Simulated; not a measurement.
# SiHClOF: geometry relaxation

- system: SiHClOF, multiplicity 2
- method: r2SCAN/def2-SVP, UKS

Figures and captions count atoms from 1; the log counts them from 0 in places.

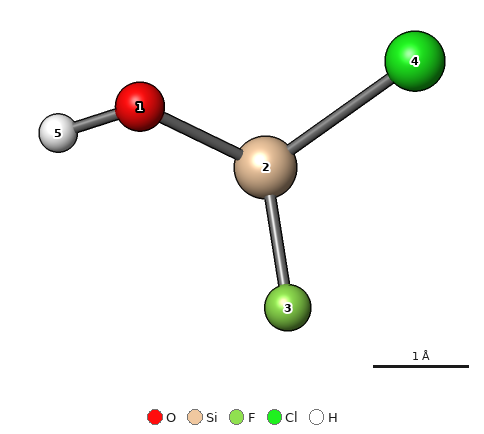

The structure as given in the input (ball-and-stick view, seen on its broad side; atoms are numbered from 1 in the order of the input).

Results in brief:

| quantity | value |
| --- | --- |
| outcome | converged |
| total energy | −924.960064 hartree |
| basis functions | 69 |
| largest force | 0.004 eV/Å |
| ⟨S²⟩ | 0.752 |
| SCF solution under orbital rotations | stable |
| dipole moment | 2.37 D |
| hardware | 1 thread of Arm Neoverse V1, 24 GiB of memory available, shared host |
| wall time | 88 s |
| peak memory | 0.2 GiB |

Input:
```yaml
crystal:
  periodic: [false, false, false]
  atoms:
    - {symbol: O, position_ang: [-0.507700, 0.453700, 1.122500]}
    - {symbol: Si, position_ang: [0.219500, 0.013400, -0.247400]}
    - {symbol: F, position_ang: [1.583200, -0.726700, 0.044400]}
    - {symbol: Cl, position_ang: [0.618000, 1.683900, -1.294500]}
    - {symbol: H, position_ang: [-0.949600, -0.215500, 1.648500]}
basis:
  gaussian:
    orbitals: def2-SVP
magnetization:
  spin_polarized: true
  initial_magnetization: 1
hamiltonian:
  xc: r2scan
relax: {}
```

Run as:
```bash
dft run molecule.yaml --threads 1 --pin off --max-ram 3480MiB --events-out events.jsonl --progress --plain --runs-dir runs
```

The program's output:
```
The last accepted step is kept in runs//last_step.txt (removed where the run ends without a failure and the disk answers)
Functional definition: r2SCAN
  name "r2SCAN"
  parameter k0 = 0.174
  parameter k1 = 0.065
  parameter a1 = 4.9479
  exchange = r2scan_x(k0 = k0, k1 = k1, a1 = a1)
  correlation = r2scan_c
740 factors; their error is unknown
mean field evaluation 1: about -25163.9460 eV, gradient 4.0e1 eV
mean field evaluation 2: about -25143.3147 eV, gradient 8.1e1 eV
mean field evaluation 4: about -25169.2886 eV, gradient 5.9e0 eV
mean field evaluation 8: about -25169.3457 eV, gradient 6.5e-2 eV
mean field -25169.34571426 eV, -924.9563946039 hartree, gradient 8.0e-5 eV, S^2 0.752052; 0 other end points of the search recorded, 0 dependent functions left out
the calculation of the forces begins
reference -25169.34572268 eV, -924.9563949130 hartree; 25, 24 occupied and 44, 45 virtual orbitals, 740 factors
relax step   1: F+E_penalty+E_count = -25169.34571426 eV  Δ(F+E_penalty+E_count) = +0.000e0 eV  max|allowed force component| = 1.539e0 eV/Å  Δτ_max = 0.0000 Å  (29 SCF iters, accepted)
these checks for a lower state are left out or cut short: starts, cluster_reference, orbital_swaps, neighbouring_geometries, increment
740 factors; their error is unknown
mean field evaluation 16: about -25169.4383 eV, gradient 2.7e0 eV
mean field -25169.41983895 eV, -924.9591186361 hartree, gradient 1.5e-5 eV, S^2 0.752238; 0 other end points of the search recorded, 0 dependent functions left out
the calculation of the forces begins
reference -25169.41984725 eV, -924.9591189411 hartree; 25, 24 occupied and 44, 45 virtual orbitals, 740 factors
relax step   2: F+E_penalty+E_count = -25169.41983895 eV  Δ(F+E_penalty+E_count) = -7.412e-2 eV  max|allowed force component| = 8.418e-1 eV/Å  Δτ_max = 0.0393 Å  (33 SCF iters, accepted)
these checks for a lower state are left out or cut short: starts, cluster_reference, orbital_swaps, neighbouring_geometries, increment
740 factors; their error is unknown
mean field -25169.43973323 eV, -924.9598497373 hartree, gradient 1.2e-5 eV, S^2 0.752308; 0 other end points of the search recorded, 0 dependent functions left out
the calculation of the forces begins
reference -25169.43974152 eV, -924.9598500419 hartree; 25, 24 occupied and 44, 45 virtual orbitals, 740 factors
relax step   3: F+E_penalty+E_count = -25169.43973323 eV  Δ(F+E_penalty+E_count) = -1.989e-2 eV  max|allowed force component| = 2.139e-1 eV/Å  Δτ_max = 0.0212 Å  (33 SCF iters, accepted)
these checks for a lower state are left out or cut short: starts, cluster_reference, orbital_swaps, neighbouring_geometries, increment
740 factors; their error is unknown
mean field evaluation 32: about -25169.4416 eV, gradient 4.7e-2 eV
mean field -25169.44165757 eV, -924.9599204555 hartree, gradient 1.2e-5 eV, S^2 0.752332; 0 other end points of the search recorded, 0 dependent functions left out
the calculation of the forces begins
reference -25169.44166582 eV, -924.9599207587 hartree; 25, 24 occupied and 44, 45 virtual orbitals, 740 factors
relax step   4: F+E_penalty+E_count = -25169.44165757 eV  Δ(F+E_penalty+E_count) = -1.924e-3 eV  max|allowed force component| = 6.762e-2 eV/Å  Δτ_max = 0.0157 Å  (34 SCF iters, accepted)
these checks for a lower state are left out or cut short: starts, cluster_reference, orbital_swaps, neighbouring_geometries, increment
740 factors; their error is unknown
mean field -25169.44249197 eV, -924.9599511189 hartree, gradient 1.2e-5 eV, S^2 0.752326; 0 other end points of the search recorded, 0 dependent functions left out
the calculation of the forces begins
reference -25169.44250022 eV, -924.9599514223 hartree; 25, 24 occupied and 44, 45 virtual orbitals, 740 factors
relax step   5: F+E_penalty+E_count = -25169.44249197 eV  Δ(F+E_penalty+E_count) = -8.344e-4 eV  max|allowed force component| = 5.398e-2 eV/Å  Δτ_max = 0.0091 Å  (33 SCF iters, accepted)
these checks for a lower state are left out or cut short: starts, cluster_reference, orbital_swaps, neighbouring_geometries, increment
740 factors; their error is unknown
mean field -25169.44404572 eV, -924.9600082181 hartree, gradient 1.2e-5 eV, S^2 0.752323; 0 other end points of the search recorded, 0 dependent functions left out
the calculation of the forces begins
reference -25169.44405398 eV, -924.9600085217 hartree; 25, 24 occupied and 44, 45 virtual orbitals, 740 factors
relax step   6: F+E_penalty+E_count = -25169.44404572 eV  Δ(F+E_penalty+E_count) = -1.554e-3 eV  max|allowed force component| = 7.845e-2 eV/Å  Δτ_max = 0.0360 Å  (33 SCF iters, accepted)
these checks for a lower state are left out or cut short: starts, cluster_reference, orbital_swaps, neighbouring_geometries, increment
740 factors; their error is unknown
mean field -25169.44478989 eV, -924.9600355661 hartree, gradient 1.2e-5 eV, S^2 0.752330; 0 other end points of the search recorded, 0 dependent functions left out
the calculation of the forces begins
reference -25169.44479815 eV, -924.9600358696 hartree; 25, 24 occupied and 44, 45 virtual orbitals, 740 factors
relax step   7: F+E_penalty+E_count = -25169.44478989 eV  Δ(F+E_penalty+E_count) = -7.442e-4 eV  max|allowed force component| = 9.675e-2 eV/Å  Δτ_max = 0.0261 Å  (33 SCF iters, accepted)
these checks for a lower state are left out or cut short: starts, cluster_reference, orbital_swaps, neighbouring_geometries, increment
740 factors; their error is unknown
mean field evaluation 64: about -25169.4452 eV, gradient 1.2e-5 eV
mean field -25169.44524082 eV, -924.9600521375 hartree, gradient 1.2e-5 eV, S^2 0.752335; 0 other end points of the search recorded, 0 dependent functions left out
the calculation of the forces begins
reference -25169.44524908 eV, -924.9600524409 hartree; 25, 24 occupied and 44, 45 virtual orbitals, 740 factors
relax step   8: F+E_penalty+E_count = -25169.44524082 eV  Δ(F+E_penalty+E_count) = -4.509e-4 eV  max|allowed force component| = 7.642e-2 eV/Å  Δτ_max = 0.0168 Å  (31 SCF iters, accepted)
these checks for a lower state are left out or cut short: starts, cluster_reference, orbital_swaps, neighbouring_geometries, increment
740 factors; their error is unknown
mean field -25169.44545479 eV, -924.9600600008 hartree, gradient 1.2e-5 eV, S^2 0.752338; 0 other end points of the search recorded, 0 dependent functions left out
the calculation of the forces begins
reference -25169.44546305 eV, -924.9600603042 hartree; 25, 24 occupied and 44, 45 virtual orbitals, 740 factors
relax step   9: F+E_penalty+E_count = -25169.44545479 eV  Δ(F+E_penalty+E_count) = -2.140e-4 eV  max|allowed force component| = 3.930e-2 eV/Å  Δτ_max = 0.0132 Å  (32 SCF iters, accepted)
these checks for a lower state are left out or cut short: starts, cluster_reference, orbital_swaps, neighbouring_geometries, increment
740 factors; their error is unknown
mean field -25169.44552231 eV, -924.9600624820 hartree, gradient 1.2e-5 eV, S^2 0.752338; 0 other end points of the search recorded, 0 dependent functions left out
the calculation of the forces begins
reference -25169.44553057 eV, -924.9600627854 hartree; 25, 24 occupied and 44, 45 virtual orbitals, 740 factors
relax step  10: F+E_penalty+E_count = -25169.44552231 eV  Δ(F+E_penalty+E_count) = -6.752e-5 eV  max|allowed force component| = 1.529e-2 eV/Å  Δτ_max = 0.0087 Å  (33 SCF iters, accepted)
these checks for a lower state are left out or cut short: starts, cluster_reference, orbital_swaps, neighbouring_geometries, increment
740 factors; their error is unknown
mean field -25169.44554102 eV, -924.9600631697 hartree, gradient 1.2e-5 eV, S^2 0.752340; 0 other end points of the search recorded, 0 dependent functions left out
the calculation of the forces begins
reference -25169.44554928 eV, -924.9600634731 hartree; 25, 24 occupied and 44, 45 virtual orbitals, 740 factors
relax step  11: F+E_penalty+E_count = -25169.44554102 eV  Δ(F+E_penalty+E_count) = -1.871e-5 eV  max|allowed force component| = 1.124e-2 eV/Å  Δτ_max = 0.0068 Å  (32 SCF iters, accepted)
these checks for a lower state are left out or cut short: starts, cluster_reference, orbital_swaps, neighbouring_geometries, increment
740 factors; their error is unknown
mean field -25169.44549432 eV, -924.9600614532 hartree, gradient 1.2e-5 eV, S^2 0.752333; 0 other end points of the search recorded, 0 dependent functions left out
the calculation of the forces begins
reference -25169.44550258 eV, -924.9600617570 hartree; 25, 24 occupied and 44, 45 virtual orbitals, 740 factors
relax step  12: F+E_penalty+E_count = -25169.44549432 eV  Δ(F+E_penalty+E_count) = +4.671e-5 eV  max|allowed force component| = 4.816e-2 eV/Å  Δτ_max = 0.0033 Å  (33 SCF iters, rejected (line search))
these checks for a lower state are left out or cut short: starts, cluster_reference, orbital_swaps, neighbouring_geometries, increment
740 factors; their error is unknown
mean field evaluation 96: about -25169.4456 eV, gradient 1.3e-4 eV
mean field -25169.44555411 eV, -924.9600636505 hartree, gradient 1.4e-5 eV, S^2 0.752339; 0 other end points of the search recorded, 0 dependent functions left out
the calculation of the forces begins
reference -25169.44556237 eV, -924.9600639541 hartree; 25, 24 occupied and 44, 45 virtual orbitals, 740 factors
relax step  13: F+E_penalty+E_count = -25169.44555411 eV  Δ(F+E_penalty+E_count) = -1.308e-5 eV  max|allowed force component| = 2.479e-3 eV/Å  Δτ_max = 0.0016 Å  (26 SCF iters, accepted)
```

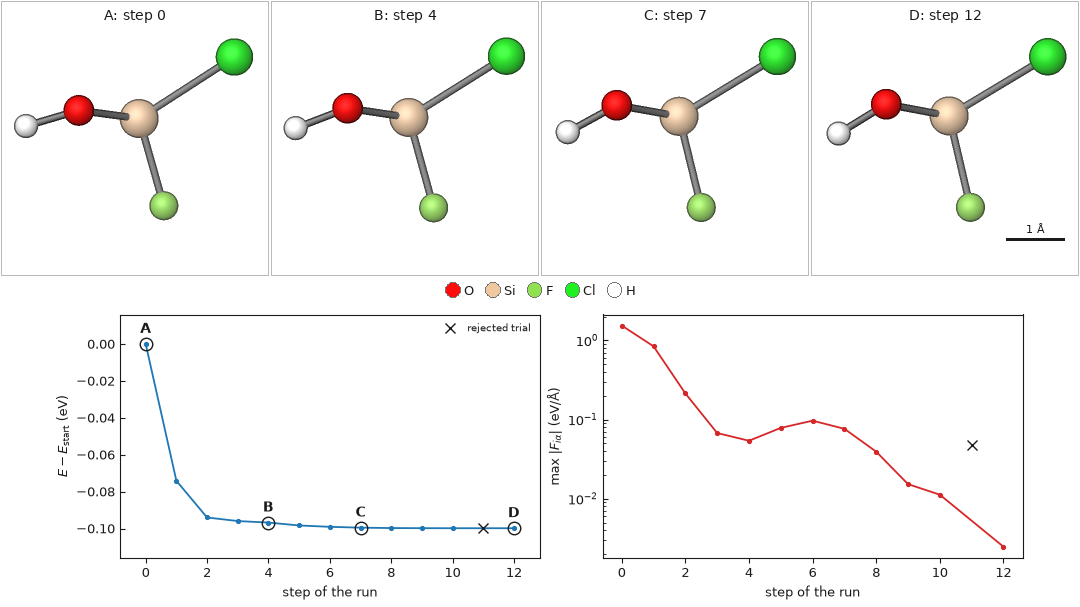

Frames of the relaxation (ball-and-stick view, seen at a tilt) above the curves, on which the letters mark them (the first geometry is step 0 here and step 1 in the log).

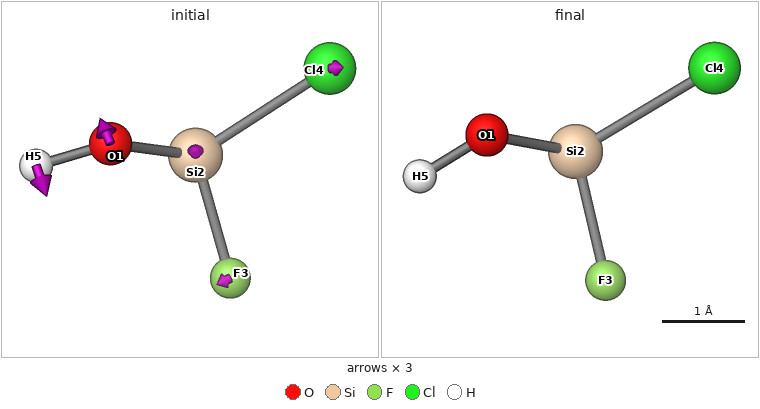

Before (left) and after (right) the relaxation, at one scale (ball-and-stick view, seen at a tilt). The pink arrows give the displacements, magnified 3 times. The largest move after the best rigid fit is that of H5, 0.14 Å. By element the largest moves are H 0.14 Å, O 0.12 Å, Cl 0.07 Å, Si 0.07 Å, F 0.07 Å. Distances before and after: Si2–Cl4 2.011 → 2.060 Å, Si2–F3 1.579 → 1.626 Å, O1–Si2 1.612 → 1.652 Å, O1–H5 0.959 → 0.966 Å. The energy falls by 0.100 eV in 12 geometry steps. Largest force component: 1.5 eV/Å at the start, 0.0025 eV/Å at the end. The line search rejected the trial step at point 11 (counted from 0) and went back. (Atoms are counted from 1 in the order of the input.)

```
740 factors; their error is unknown
mean field -25169.44555411 eV, -924.9600636505 hartree, gradient 1.4e-5 eV, S^2 0.752339; 1 other end points of the search recorded, 0 dependent functions left out
the calculation of the forces begins
reference -25169.44556237 eV, -924.9600639541 hartree; 25, 24 occupied and 44, 45 virtual orbitals, 740 factors
Total energy: -25169.44556237 eV, -924.9600639541 hartree
Atom 0 at    -0.618880     0.457589     1.067041 Å, force     0.002470    -0.001499    -0.002352 eV/Å
Atom 1 at     0.183287     0.000233    -0.303385 Å, force    -0.002479     0.000867     0.000702 eV/Å
Atom 2 at     1.565533    -0.754264     0.102296 Å, force     0.000775    -0.000023     0.000618 eV/Å
Atom 3 at     0.655708     1.738517    -1.303695 Å, force    -0.000131    -0.000032     0.000575 eV/Å
Atom 4 at    -0.822248    -0.233275     1.711243 Å, force    -0.000634     0.000687     0.000458 eV/Å
Dipole moment:    -0.294156    -0.331180     0.216556 e Å
```

Trajectory as extended XYZ (Å, eV, eV/Å), 13 frames, from step=1 to step=13:
```
5
Properties=species:S:1:pos:R:3:forces:R:3 step=1 energy=-25169.34571
O    -0.5077    0.4537    1.1225   -0.4541   0.6075   1.0222
Si    0.2195    0.0134   -0.2474   -1.1981  -0.5476  -1.1148
F     1.5832   -0.7267    0.0444    1.5395  -0.7698   0.3777
Cl    0.6180    1.6839   -1.2945    0.2337   0.8933  -0.4797
H    -0.9496   -0.2155    1.6485   -0.1210  -0.1834   0.1946
5
Properties=species:S:1:pos:R:3:forces:R:3 step=2 energy=-25169.41984
O    -0.5227    0.4541    1.1167   -0.3326   0.2134   0.5903
Si    0.2032   -0.0187   -0.2631   -0.4310   0.3125  -0.8418
F     1.5996   -0.7310    0.0488    0.7963  -0.4583   0.2067
Cl    0.6292    1.7143   -1.3016   -0.0241  -0.0301  -0.0069
H    -0.9458   -0.2099    1.6727   -0.0086  -0.0375   0.0517
5
Properties=species:S:1:pos:R:3:forces:R:3 step=3 energy=-25169.43973
O    -0.5361    0.4562    1.1255   -0.0465   0.0866   0.0999
Si    0.2071   -0.0063   -0.2703   -0.1258   0.0495  -0.2139
F     1.6106   -0.7486    0.0528    0.1325  -0.0438   0.0571
Cl    0.6293    1.7245   -1.3166   -0.0052  -0.0755   0.0829
H    -0.9475   -0.2170    1.6821    0.0449  -0.0168  -0.0260
5
Properties=species:S:1:pos:R:3:forces:R:3 step=4 energy=-25169.44166
O    -0.5454    0.4605    1.1156   -0.0321  -0.0071   0.0078
Si    0.1985   -0.0143   -0.2807    0.0676   0.0461   0.0200
F     1.6123   -0.7453    0.0552   -0.0636  -0.0054   0.0062
Cl    0.6322    1.7220   -1.3041   -0.0142  -0.0240  -0.0062
H    -0.9342   -0.2141    1.6874    0.0423  -0.0096  -0.0277
5
Properties=species:S:1:pos:R:3:forces:R:3 step=5 energy=-25169.44249
O    -0.5504    0.4611    1.1134   -0.0176   0.0126  -0.0061
Si    0.1990   -0.0097   -0.2816    0.0340  -0.0106   0.0295
F     1.6078   -0.7480    0.0601   -0.0540   0.0117   0.0027
Cl    0.6331    1.7235   -1.3066    0.0008   0.0019  -0.0060
H    -0.9260   -0.2180    1.6881    0.0367  -0.0156  -0.0202
5
Properties=species:S:1:pos:R:3:forces:R:3 step=6 energy=-25169.44405
O    -0.5709    0.4639    1.0999   -0.0370  -0.0388   0.0402
Si    0.1959   -0.0016   -0.2879   -0.0110  -0.0784   0.0379
F     1.5919   -0.7529    0.0769   -0.0267   0.0271  -0.0065
Cl    0.6388    1.7285   -1.3091    0.0221   0.0390  -0.0114
H    -0.8922   -0.2290    1.6937    0.0526   0.0512  -0.0602
5
Properties=species:S:1:pos:R:3:forces:R:3 step=7 energy=-25169.44479
O    -0.5871    0.4646    1.0887   -0.0472  -0.0907   0.0779
Si    0.1914   -0.0002   -0.2929   -0.0102  -0.0464   0.0204
F     1.5817   -0.7538    0.0871   -0.0115   0.0165  -0.0057
Cl    0.6445    1.7319   -1.3083    0.0160   0.0239  -0.0065
H    -0.8670   -0.2338    1.6989    0.0529   0.0968  -0.0861
5
Properties=species:S:1:pos:R:3:forces:R:3 step=8 energy=-25169.44524
O    -0.5986    0.4637    1.0814   -0.0273  -0.0764   0.0548
Si    0.1878   -0.0006   -0.2961   -0.0025  -0.0071   0.0044
F     1.5760   -0.7534    0.0923   -0.0059   0.0049  -0.0002
Cl    0.6489    1.7339   -1.3067    0.0051   0.0056  -0.0012
H    -0.8507   -0.2348    1.7026    0.0306   0.0731  -0.0577
5
Properties=species:S:1:pos:R:3:forces:R:3 step=9 energy=-25169.44546
O    -0.6078    0.4620    1.0756   -0.0053  -0.0393   0.0183
Si    0.1854   -0.0005   -0.2986   -0.0013   0.0095  -0.0057
F     1.5715   -0.7533    0.0964   -0.0017  -0.0011   0.0042
Cl    0.6521    1.7354   -1.3054   -0.0002  -0.0010   0.0006
H    -0.8379   -0.2347    1.7055    0.0086   0.0319  -0.0174
5
Properties=species:S:1:pos:R:3:forces:R:3 step=10 energy=-25169.44552
O    -0.6136    0.4602    1.0716    0.0044  -0.0153  -0.0009
Si    0.1843    0.0001   -0.3007   -0.0055   0.0080  -0.0063
F     1.5682   -0.7539    0.0996    0.0018  -0.0010   0.0042
Cl    0.6539    1.7369   -1.3047   -0.0001  -0.0012   0.0016
H    -0.8294   -0.2345    1.7078   -0.0005   0.0095   0.0014
5
Properties=species:S:1:pos:R:3:forces:R:3 step=11 energy=-25169.44554
O    -0.6177    0.4585    1.0677    0.0022  -0.0053  -0.0072
Si    0.1829   -0.0006   -0.3032    0.0025   0.0112   0.0045
F     1.5661   -0.7536    0.1018    0.0003  -0.0053   0.0006
Cl    0.6554    1.7378   -1.3030   -0.0015   0.0010  -0.0048
H    -0.8232   -0.2332    1.7102   -0.0035  -0.0017   0.0069
5
Properties=species:S:1:pos:R:3:forces:R:3 step=12 energy=-25169.44549 accepted=F
O    -0.6197    0.4568    1.0657   -0.0135   0.0157   0.0387
Si    0.1838    0.0011   -0.3024    0.0083  -0.0256  -0.0482
F     1.5654   -0.7552    0.1022    0.0024   0.0061   0.0056
Cl    0.6554    1.7388   -1.3037    0.0038   0.0048   0.0025
H    -0.8216   -0.2327    1.7117   -0.0011  -0.0009   0.0013
5
Properties=species:S:1:pos:R:3:forces:R:3 step=13 energy=-25169.44555
O    -0.6189    0.4576    1.0670    0.0025  -0.0015  -0.0024
Si    0.1833    0.0002   -0.3034   -0.0025   0.0009   0.0007
F     1.5655   -0.7543    0.1023    0.0008   0.0000   0.0006
Cl    0.6557    1.7385   -1.3037   -0.0001   0.0000   0.0006
H    -0.8222   -0.2333    1.7112   -0.0006   0.0007   0.0005
```

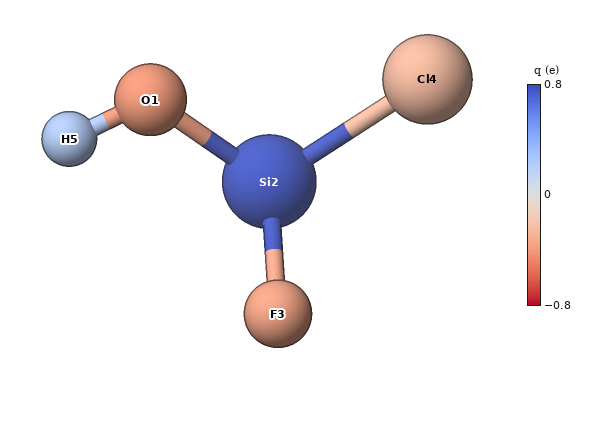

Mulliken charges, as the colour of each atom (ball-and-stick view, seen on its broad side; atoms are numbered from 1 in the order of the input). By element: O −0.39, Si +0.76, F −0.34, Cl −0.25 and H +0.22 e.
